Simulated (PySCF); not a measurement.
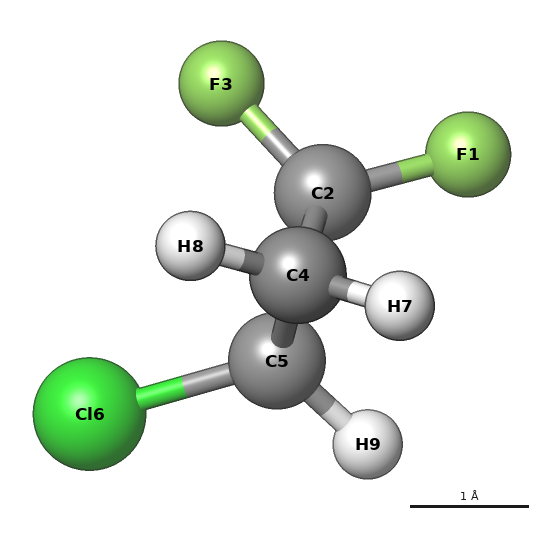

Orthographic view with a scale bar. Computed geometry: PBE0-D3(BJ)/def2-SVP optimisation. No frequency run is at hand to confirm it as a minimum.

Write Cartesian coordinates in Å in the frame of the picture: x to the right, y up, z towards the viewer, origin at the mean of the atomic positions.

```xyz
9
C3H3ClF2
F    1.50   1.03  -0.74
C    0.26   0.70  -0.37
F   -0.61   1.63  -0.75
C    0.04   0.00   0.92
C   -0.13  -0.73  -0.41
Cl  -1.73  -1.18  -0.94
H    0.91  -0.26   1.53
H   -0.87   0.25   1.46
H    0.64  -1.44  -0.70
```

Cost: the PBE0-D3(BJ)/def2-SVP geometry optimisation behind this (9 atoms in its input) took 49 s of wall time on one thread of Intel Xeon 6975P-C, with a peak memory of 0.42 GiB. The host was shared, so the time is rough.
